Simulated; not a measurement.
ZnMg32O32: geometry relaxation (part 1 of 2)

The run: geometry relaxation of ZnMg32O32 (defect cell, 65 atoms in the cell). Method and program: DFT, PBEsol, PAW, plane waves.

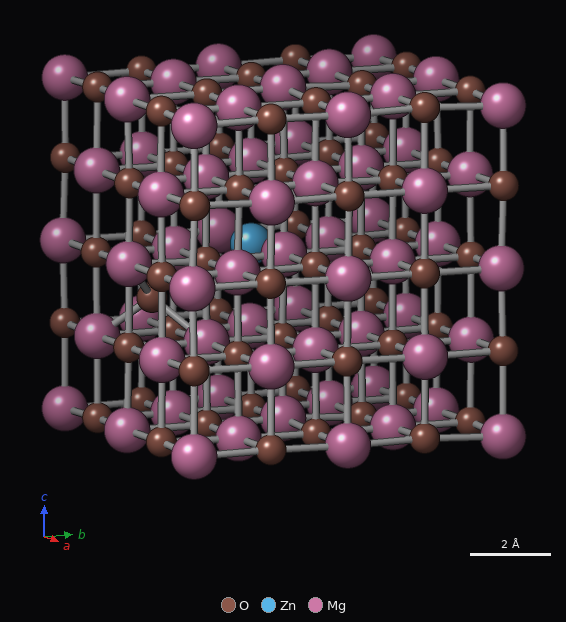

**Figure 1.** The structure as given in the input (ball-and-stick view of the cell of the calculation, seen at an oblique angle). An atom can appear more than once, as a periodic image.

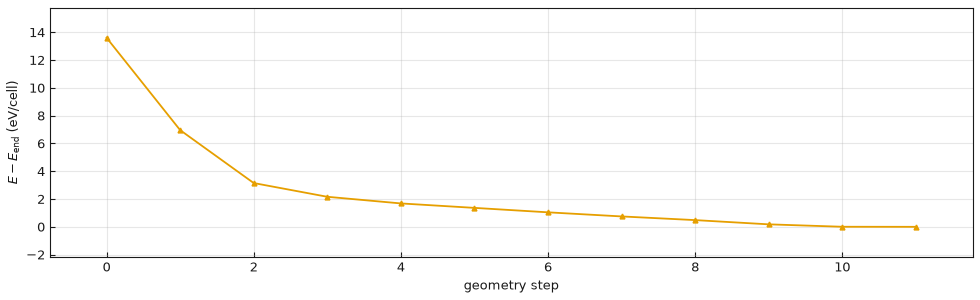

**Figure 2.** Progress of the relaxation, step by step (the first geometry is step 0 here and step 1 in the log).

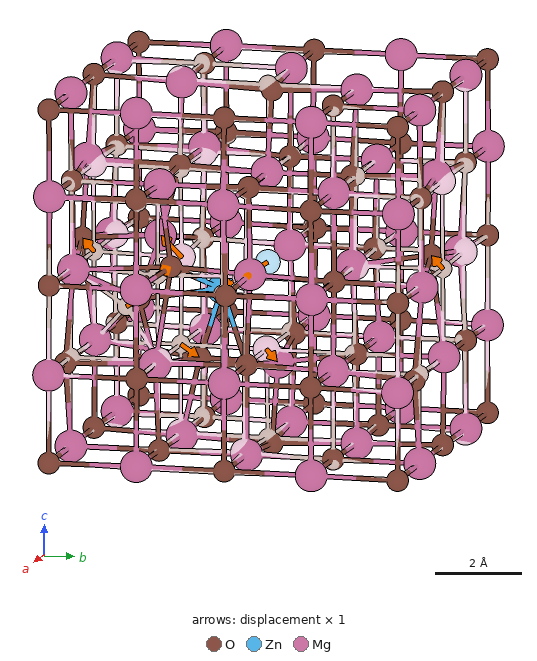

**Figure 3.** Start (faint) and end (solid) with the displacements as orange arrows, at true length (ball-and-stick view of the cell of the calculation (origin shifted), seen slightly off an axis). The atom that moves furthest is Zn33 (1.26 Å). By element the largest moves are Zn 1.26 Å, Mg 0.84 Å, O 0.59 Å. The lattice vectors keep their values. Among the contacts that change: O32–Zn33 3.471 → 1.968 Å, O24–Mg43 2.087 → 3.021 Å, O13–Mg43 2.131 → 3.018 Å, O13–Zn33 2.994 → 2.165 Å. New bonds form: O13–Zn33 (2.99 → 2.16 Å), O24–Zn33 (2.96 → 2.15 Å), O32–Zn33 (3.47 → 1.97 Å). Bonds break: O13–Mg43 (2.13 → 3.02 Å), O24–Mg43 (2.09 → 3.02 Å). Among the angles that change: Mg43–O32–Mg62 109.2° → 152.3°, Mg58–O24–Mg62 178.9° → 153.6°, O2–Mg43–O32 55.3° → 78.5°. The energy falls by 13.608 eV per cell of the calculation in 11 geometry steps. The largest force component goes from 5.4 to 0.017 eV/Å. (Atoms are counted from 1 in the order of the input.)

The input that produced these results follows, with the program's output.

**Input**
```yaml
crystal:
  lattice:
    - [8.428808, 0.000000, 0.000000]
    - [0.000000, 8.428808, 0.000000]
    - [0.000000, 0.000000, 8.428808]
  atoms:
    - { symbol: O, position: [0.249284, 0.003701, 0.000692] }
    - { symbol: O, position: [0.247125, 0.999718, 0.501737] }
    - { symbol: O, position: [0.252039, 0.500004, 0.999775] }
    - { symbol: O, position: [0.751855, 0.999458, 0.001243] }
    - { symbol: O, position: [0.750214, 0.002312, 0.501027] }
    - { symbol: O, position: [0.750372, 0.500609, 0.996152] }
    - { symbol: O, position: [0.750699, 0.498563, 0.501432] }
    - { symbol: O, position: [0.003563, 0.248798, 0.998788] }
    - { symbol: O, position: [0.006171, 0.245815, 0.502910] }
    - { symbol: O, position: [0.997576, 0.748783, 0.002431] }
    - { symbol: O, position: [0.998498, 0.747766, 0.501750] }
    - { symbol: O, position: [0.502607, 0.250982, 0.001895] }
    - { symbol: O, position: [0.501868, 0.247684, 0.496186] }
    - { symbol: O, position: [0.505753, 0.752360, 0.996730] }
    - { symbol: O, position: [0.498845, 0.751522, 0.501501] }
    - { symbol: O, position: [0.005218, 0.999413, 0.253433] }
    - { symbol: O, position: [0.004324, 0.001727, 0.752284] }
    - { symbol: O, position: [0.994432, 0.498604, 0.250603] }
    - { symbol: O, position: [0.000156, 0.502812, 0.750857] }
    - { symbol: O, position: [0.502417, 0.998222, 0.251169] }
    - { symbol: O, position: [0.504825, 0.000299, 0.748574] }
    - { symbol: O, position: [0.497588, 0.496472, 0.249642] }
    - { symbol: O, position: [0.500741, 0.502364, 0.749067] }
    - { symbol: O, position: [0.245043, 0.248533, 0.250205] }
    - { symbol: O, position: [0.251185, 0.248241, 0.748316] }
    - { symbol: O, position: [0.255013, 0.746947, 0.249888] }
    - { symbol: O, position: [0.251261, 0.752497, 0.752357] }
    - { symbol: O, position: [0.748349, 0.249087, 0.245830] }
    - { symbol: O, position: [0.748593, 0.253703, 0.748513] }
    - { symbol: O, position: [0.748678, 0.749394, 0.249825] }
    - { symbol: O, position: [0.751592, 0.748923, 0.748250] }
    - { symbol: O, position: [0.376146, 0.126042, 0.376045] }
    - { symbol: Zn, position: [0.251253, 0.499463, 0.496653] }
    - { symbol: Mg, position: [0.000682, 0.001221, 0.993457] }
    - { symbol: Mg, position: [0.998793, 0.995944, 0.501948] }
    - { symbol: Mg, position: [0.998220, 0.499881, 0.995997] }
    - { symbol: Mg, position: [0.000656, 0.499719, 0.501537] }
    - { symbol: Mg, position: [0.495977, 0.995595, 0.999968] }
    - { symbol: Mg, position: [0.498312, 0.000509, 0.502886] }
    - { symbol: Mg, position: [0.504420, 0.496500, 0.007194] }
    - { symbol: Mg, position: [0.501104, 0.500933, 0.502186] }
    - { symbol: Mg, position: [0.248622, 0.248679, 0.001161] }
    - { symbol: Mg, position: [0.249082, 0.252193, 0.497699] }
    - { symbol: Mg, position: [0.250605, 0.752447, 0.000852] }
    - { symbol: Mg, position: [0.250762, 0.749590, 0.496624] }
    - { symbol: Mg, position: [0.749451, 0.249983, 0.996521] }
    - { symbol: Mg, position: [0.749827, 0.246294, 0.498742] }
    - { symbol: Mg, position: [0.749558, 0.749722, 0.000181] }
    - { symbol: Mg, position: [0.746935, 0.749567, 0.501212] }
    - { symbol: Mg, position: [0.248441, 0.002086, 0.248906] }
    - { symbol: Mg, position: [0.252355, 0.999023, 0.750253] }
    - { symbol: Mg, position: [0.251429, 0.495297, 0.249269] }
    - { symbol: Mg, position: [0.246570, 0.501333, 0.748595] }
    - { symbol: Mg, position: [0.754820, 0.000566, 0.250525] }
    - { symbol: Mg, position: [0.747848, 0.999913, 0.749795] }
    - { symbol: Mg, position: [0.749338, 0.498953, 0.249637] }
    - { symbol: Mg, position: [0.751270, 0.497546, 0.753792] }
    - { symbol: Mg, position: [0.001611, 0.250304, 0.251233] }
    - { symbol: Mg, position: [0.002032, 0.251335, 0.746996] }
    - { symbol: Mg, position: [0.997976, 0.749406, 0.249537] }
    - { symbol: Mg, position: [0.999506, 0.747966, 0.751786] }
    - { symbol: Mg, position: [0.501925, 0.250172, 0.252402] }
    - { symbol: Mg, position: [0.499912, 0.248875, 0.751566] }
    - { symbol: Mg, position: [0.503735, 0.750200, 0.248088] }
    - { symbol: Mg, position: [0.503425, 0.749327, 0.749494] }
  symmetry: { detect: false }
kpoints:
  mp_grid: { grid: [1, 1, 1], shift: [0.25, 0.25, 0.25] }
hamiltonian:
  xc: pbesol
scf:
  occupations: { method: fermi_dirac, width: 0.01 }
relax:
  f_tol: 0.03
  max_steps: 80
  escape_saddle: false
  adjacent_minimum: "off"
output:
  forces: true
  eigenvalues: true
  populations: true
```

Launch command:
```bash
dft run in.yaml --threads 4 --pin off --max-ram 42750MiB --runs-dir r --events-out ev --progress --plain --backend cuda --devices 0, --max-vram 37GiB
```

**The program's output**
```
Pseudopotentials: kind: paw
Functional definition: PBEsol
  exchange = pbesol_x
  correlation = pbesol_c
Crystal: 65 atoms, lattice volume = 598.823 Å³
Basis set: ecut = 420 eV, 11753 PW (Γ), exchange–correlation on 120×120×120 points (8 copies of the dense FFT grid, shifted against one another)
Bands: 327, of which v1, the nominal top of the filled ones, is band 262 counted from 1 (261 counted from 0)
Symmetry: 1 space group operations
k-points: 1
Non-local potential: O, projectors of the file, l = 0: 2, l = 1: 2, l = 2: 1
Non-local potential: Zn, projectors of the file, l = 0: 2, l = 1: 2, l = 2: 3, l = 3: 1
Non-local potential: Mg, projectors of the file, l = 0: 3, l = 1: 2, l = 2: 1
PAW form: soft (Blöchl's): semilocal exchange-correlation on the pseudo side does not see the compensation charge
PAW frozen core: O, regenerated for the run's functional, and the local potential with it (the file was generated under x = pbe(κ = 0.804, μ = 0.2195149727645171), c = pbe(β = 0.06672455060314922))
PAW frozen core: Zn, regenerated for the run's functional, and the local potential with it (the file was generated under x = pbe(κ = 0.804, μ = 0.2195149727645171), c = pbe(β = 0.06672455060314922))
PAW frozen core: Mg, regenerated for the run's functional, and the local potential with it (the file was generated under x = pbe(κ = 0.804, μ = 0.2195149727645171), c = pbe(β = 0.06672455060314922))
PAW one-centre angular grid: O, 110 points (default); XC on 64 Gauss nodes
PAW one-centre angular grid: Zn, 590 points (default); XC on 64 Gauss nodes
PAW one-centre angular grid: Mg, 110 points (default); XC on 64 Gauss nodes
Initial density: superposition of atomic densities (neutral atoms: chi_scale 0, normalization atom), corrected by the library's trained network
Initial wavefunctions: pseudopotential atomic-orbital guess
Functional: x = pbesol(κ = 0.804, μ = 0.12345679012345678), c = pbesol(β = 0.046)
SCF iter   1: F=—  HF=-82483.371272 eV  |F-HF|=—  |Δ(HF+E_count)|=         —  Δρ=2.82e-2  dr2=1.15e1  ethr=1.77e-3  ⟨swp⟩=5.0  Hψ=1276  notcnv=0  defer=41
preconditioner: auto → Resta (q_TF=auto, 2.668 Å⁻¹)  ε∞=3.6  [insulator: Δε(μ)=0.591 eV  Ē_g=15.410 eV  σ=0.010 eV  W_gap=1.00  n_scr=178 (ndim 8)  ℏωp=24.8 eV  f_vac=0.000  D(μ)=0.00/eV (n_scr^D=0)  ε∞_Penn≈3.6]
SCF iter   2: F=—  HF=-82485.375978 eV  |F-HF|=—  |Δ(HF+E_count)|=    2.00e0  Δρ=8.33e-2  dr2=1.03e2  ethr=1.77e-3  ⟨swp⟩=2.0  Hψ=384  notcnv=0  defer=61  recentre
SCF iter   3: F=—  HF=-82482.881384 eV  |F-HF|=—  |Δ(HF+E_count)|=    2.49e0  Δρ=2.26e-2  dr2=7.95e0  ethr=1.77e-3  ⟨swp⟩=2.0  Hψ=277  notcnv=0  defer=61
SCF iter   4: F=—  HF=-82482.479109 eV  |F-HF|=—  |Δ(HF+E_count)|=   4.02e-1  Δρ=1.31e-2  dr2=1.73e0  ethr=1.52e-3  ⟨swp⟩=1.0  Hψ=377  notcnv=0  defer=56
SCF iter   5: F=—  HF=-82482.521916 eV  |F-HF|=—  |Δ(HF+E_count)|=   4.28e-2  Δρ=4.13e-2  dr2=2.28e1  ethr=3.31e-4  ⟨swp⟩=2.0  Hψ=281  notcnv=0  defer=57  recentre
SCF iter   6: F=—  HF=-82482.353005 eV  |F-HF|=—  |Δ(HF+E_count)|=   1.69e-1  Δρ=1.58e-2  dr2=1.72e0  ethr=3.31e-4  ⟨swp⟩=2.0  Hψ=271  notcnv=0  defer=57
SCF iter   7: F=—  HF=-82482.313634 eV  |F-HF|=—  |Δ(HF+E_count)|=   3.94e-2  Δρ=1.12e-2  dr2=1.99e0  ethr=3.28e-4  ⟨swp⟩=2.0  Hψ=271  notcnv=0  defer=57
SCF iter   8: F=—  HF=-82482.442491 eV  |F-HF|=—  |Δ(HF+E_count)|=   1.29e-1  Δρ=4.48e-2  dr2=2.68e1  ethr=3.28e-4  ⟨swp⟩=2.0  Hψ=279  notcnv=0  defer=57  recentre
SCF iter   9: F=—  HF=-82482.268085 eV  |F-HF|=—  |Δ(HF+E_count)|=   1.74e-1  Δρ=6.19e-3  dr2=2.12e-1  ethr=3.28e-4  ⟨swp⟩=1.0  Hψ=377  notcnv=0  defer=57
SCF iter  10: F=—  HF=-82482.261904 eV  |F-HF|=—  |Δ(HF+E_count)|=   6.18e-3  Δρ=2.90e-3  dr2=5.22e-2  ethr=4.04e-5  ⟨swp⟩=2.0  Hψ=270  notcnv=0  defer=57
SCF iter  11: F=—  HF=-82482.341832 eV  |F-HF|=—  |Δ(HF+E_count)|=   7.99e-2  Δρ=3.42e-2  dr2=1.50e1  ethr=9.96e-6  ⟨swp⟩=3.0  Hψ=411  notcnv=0  defer=58  recentre
SCF iter  12: F=—  HF=-82482.262581 eV  |F-HF|=—  |Δ(HF+E_count)|=   7.93e-2  Δρ=4.50e-3  dr2=9.63e-2  ethr=9.96e-6  ⟨swp⟩=2.0  Hψ=410  notcnv=0  defer=58
SCF iter  13: F=—  HF=-82482.262350 eV  |F-HF|=—  |Δ(HF+E_count)|=   2.31e-4  Δρ=4.15e-3  dr2=2.06e-1  ethr=9.96e-6  ⟨swp⟩=2.0  Hψ=280  notcnv=0  defer=58
SCF iter  14: F=—  HF=-82482.259977 eV  |F-HF|=—  |Δ(HF+E_count)|=   2.37e-3  Δρ=1.78e-3  dr2=3.12e-2  ethr=9.96e-6  ⟨swp⟩=2.0  Hψ=270  notcnv=0  defer=58
SCF iter  15: F=—  HF=-82482.260893 eV  |F-HF|=—  |Δ(HF+E_count)|=   9.16e-4  Δρ=1.51e-3  dr2=2.71e-2  ethr=5.95e-6  ⟨swp⟩=1.0  Hψ=269  notcnv=0  defer=58
SCF iter  16: F=—  HF=-82482.261839 eV  |F-HF|=—  |Δ(HF+E_count)|=   9.46e-4  Δρ=8.21e-4  dr2=7.32e-3  ethr=5.17e-6  ⟨swp⟩=1.0  Hψ=269  notcnv=0  defer=58
SCF iter  17: F=—  HF=-82482.247474 eV  |F-HF|=—  |Δ(HF+E_count)|=   1.44e-2  Δρ=1.40e-4  dr2=5.87e-5  ethr=1.40e-6  ⟨swp⟩=1.0  Hψ=327  notcnv=0  defer=58
SCF iter  18: F=—  HF=-82482.247470 eV  |F-HF|=—  |Δ(HF+E_count)|=   3.45e-6  Δρ=8.73e-5  dr2=5.23e-5  ethr=1.12e-8  ⟨swp⟩=2.0  Hψ=403  notcnv=0  defer=58
SCF iter  19: F=—  HF=-82482.247469 eV  |F-HF|=—  |Δ(HF+E_count)|=   1.39e-6  Δρ=6.11e-5  dr2=4.19e-5  ethr=9.98e-9  ⟨swp⟩=1.0  Hψ=269  notcnv=0  defer=58
SCF iter  20: F=-82482.247463 eV  HF=-82482.247468 eV  |F-HF|=5.49e-6  |Δ(HF+E_count)|=   6.14e-7  Δρ=2.13e-5  dr2=5.86e-6  ethr=4.29e-9  ⟨swp⟩=10.0  Hψ=1623  notcnv=0
relax step   1: F+E_penalty+E_count = -82482.24746297 eV  Δ(F+E_penalty+E_count) = +0.000e0 eV  max|allowed force component| = 5.400e0 eV/Å  Δτ_max = 0.0000 Å  (20 SCF iters, dr2 threshold 2.25e-5 eV, accepted)
Initial density: handed on by an earlier stage of this run
Initial wavefunctions: those handed on with the density
preconditioner: auto → Resta (q_TF=auto, 2.668 Å⁻¹)  ε∞=3.5  [insulator: Δε(μ)=2.172 eV  Ē_g=15.559 eV  σ=0.010 eV  W_gap=1.00  n_scr=178 (ndim 8)  ℏωp=24.8 eV  f_vac=0.000  D(μ)=0.00/eV (n_scr^D=0)  ε∞_Penn≈3.5]
relax step   2: F+E_penalty+E_count = -82488.89467098 eV  Δ(F+E_penalty+E_count) = -6.647e0 eV  max|allowed force component| = 3.761e0 eV/Å  Δτ_max = 0.1905 Å  (20 SCF iters, dr2 threshold 1.00e-4 eV, accepted)
preconditioner: auto → Resta (q_TF=auto, 2.668 Å⁻¹)  ε∞=3.6  [insulator: Δε(μ)=2.219 eV  Ē_g=15.551 eV  σ=0.010 eV  W_gap=1.00  n_scr=178 (ndim 8)  ℏωp=24.8 eV  f_vac=0.000  D(μ)=0.00/eV (n_scr^D=0)  ε∞_Penn≈3.6]
relax step   3: F+E_penalty+E_count = -82492.70450892 eV  Δ(F+E_penalty+E_count) = -3.810e0 eV  max|allowed force component| = 1.959e0 eV/Å  Δτ_max = 0.1976 Å  (8 SCF iters, dr2 threshold 1.00e-4 eV, accepted)
preconditioner: auto → Resta (q_TF=auto, 2.668 Å⁻¹)  ε∞=3.6  [insulator: Δε(μ)=2.114 eV  Ē_g=15.502 eV  σ=0.010 eV  W_gap=1.00  n_scr=178 (ndim 8)  ℏωp=24.8 eV  f_vac=0.000  D(μ)=0.00/eV (n_scr^D=0)  ε∞_Penn≈3.6]
relax step   4: F+E_penalty+E_count = -82493.69287746 eV  Δ(F+E_penalty+E_count) = -9.884e-1 eV  max|allowed force component| = 1.181e0 eV/Å  Δτ_max = 0.1959 Å  (6 SCF iters, dr2 threshold 1.00e-4 eV, accepted)
preconditioner: auto → Resta (q_TF=auto, 2.668 Å⁻¹)  ε∞=3.6  [insulator: Δε(μ)=1.190 eV  Ē_g=15.478 eV  σ=0.010 eV  W_gap=1.00  n_scr=178 (ndim 8)  ℏωp=24.8 eV  f_vac=0.000  D(μ)=0.00/eV (n_scr^D=0)  ε∞_Penn≈3.6]
relax step   5: F+E_penalty+E_count = -82494.17107519 eV  Δ(F+E_penalty+E_count) = -4.782e-1 eV  max|allowed force component| = 1.066e0 eV/Å  Δτ_max = 0.2000 Å  (6 SCF iters, dr2 threshold 1.00e-4 eV, accepted)
preconditioner: auto → Resta (q_TF=auto, 2.668 Å⁻¹)  ε∞=3.6  [insulator: Δε(μ)=1.509 eV  Ē_g=15.488 eV  σ=0.010 eV  W_gap=1.00  n_scr=178 (ndim 8)  ℏωp=24.8 eV  f_vac=0.000  D(μ)=0.00/eV (n_scr^D=0)  ε∞_Penn≈3.6]
relax step   6: F+E_penalty+E_count = -82494.49150811 eV  Δ(F+E_penalty+E_count) = -3.204e-1 eV  max|allowed force component| = 8.636e-1 eV/Å  Δτ_max = 0.1957 Å  (6 SCF iters, dr2 threshold 1.00e-4 eV, accepted)
preconditioner: auto → Resta (q_TF=auto, 2.668 Å⁻¹)  ε∞=3.6  [insulator: Δε(μ)=1.973 eV  Ē_g=15.491 eV  σ=0.010 eV  W_gap=1.00  n_scr=178 (ndim 8)  ℏωp=24.8 eV  f_vac=0.000  D(μ)=0.00/eV (n_scr^D=0)  ε∞_Penn≈3.6]
relax step   7: F+E_penalty+E_count = -82494.81163098 eV  Δ(F+E_penalty+E_count) = -3.201e-1 eV  max|allowed force component| = 5.052e-1 eV/Å  Δτ_max = 0.1910 Å  (6 SCF iters, dr2 threshold 1.00e-4 eV, accepted)
preconditioner: auto → Resta (q_TF=auto, 2.668 Å⁻¹)  ε∞=3.6  [insulator: Δε(μ)=2.484 eV  Ē_g=15.497 eV  σ=0.010 eV  W_gap=1.00  n_scr=178 (ndim 8)  ℏωp=24.8 eV  f_vac=0.000  D(μ)=0.00/eV (n_scr^D=0)  ε∞_Penn≈3.6]
relax step   8: F+E_penalty+E_count = -82495.10689977 eV  Δ(F+E_penalty+E_count) = -2.953e-1 eV  max|allowed force component| = 4.228e-1 eV/Å  Δτ_max = 0.1966 Å  (6 SCF iters, dr2 threshold 8.73e-5 eV, accepted)
preconditioner: auto → Resta (q_TF=auto, 2.668 Å⁻¹)  ε∞=3.6  [insulator: Δε(μ)=3.006 eV  Ē_g=15.509 eV  σ=0.010 eV  W_gap=1.00  n_scr=178 (ndim 8)  ℏωp=24.8 eV  f_vac=0.000  D(μ)=0.00/eV (n_scr^D=0)  ε∞_Penn≈3.6]
relax step   9: F+E_penalty+E_count = -82495.37158089 eV  Δ(F+E_penalty+E_count) = -2.647e-1 eV  max|allowed force component| = 6.184e-1 eV/Å  Δτ_max = 0.2000 Å  (6 SCF iters, dr2 threshold 6.12e-5 eV, accepted)
preconditioner: auto → Resta (q_TF=auto, 2.668 Å⁻¹)  ε∞=3.6  [insulator: Δε(μ)=3.395 eV  Ē_g=15.516 eV  σ=0.010 eV  W_gap=1.00  n_scr=178 (ndim 8)  ℏωp=24.8 eV  f_vac=0.000  D(μ)=0.00/eV (n_scr^D=0)  ε∞_Penn≈3.6]
SCF iter   6: F=-82495.676210 eV  HF=-82495.676216 eV  |F-HF|=5.60e-6  |Δ(HF+E_count)|=   3.87e-5  Δρ=2.86e-5  dr2=8.78e-6  ethr=1.91e-8  ⟨swp⟩=9.0  Hψ=1469  notcnv=0
SCF 10 converged in 6 iterations: F = -82495.676210 eV  dr2 = 8.78e-6
  greatest PAW one-centre occupation: 1.001 electrons in one spin orbital (limit 2), on the Mg atom at site 42 (counted from 0), in its partial waves of l = 1
relax step  10: F+E_penalty+E_count = -82495.67621038 eV  Δ(F+E_penalty+E_count) = -3.046e-1 eV  max|allowed force component| = 5.360e-1 eV/Å  Δτ_max = 0.1984 Å  (6 SCF iters, dr2 threshold 1.00e-4 eV, accepted)
```
